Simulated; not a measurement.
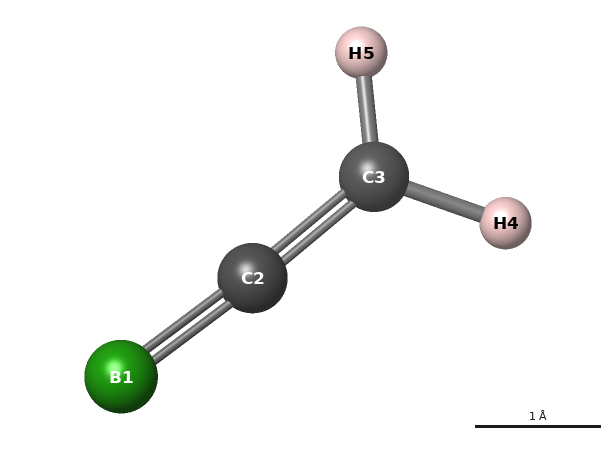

(Drawn from a calculation with the program.)

Atoms carry their numbers in the input. Charge 0, doublet. Geometry: atoms displaced at random (about 0.05 Å) from a stationary point of GFN2-xTB.

What are the angles B1–C2–C3, C2–C3–H4, C2–C3–H5, H4–C3–H5?

| angle | degrees |
| --- | --- |
| B1–C2–C3 | 177.1 |
| C2–C3–H4 | 121.1 |
| C2–C3–H5 | 125.0 |
| H4–C3–H5 | 113.9 |

The CCSD(T)/def2-TZVPP run behind this (5 atoms in its input) took 44 s of wall time on 4 threads (processor not recorded). The program was a development build.
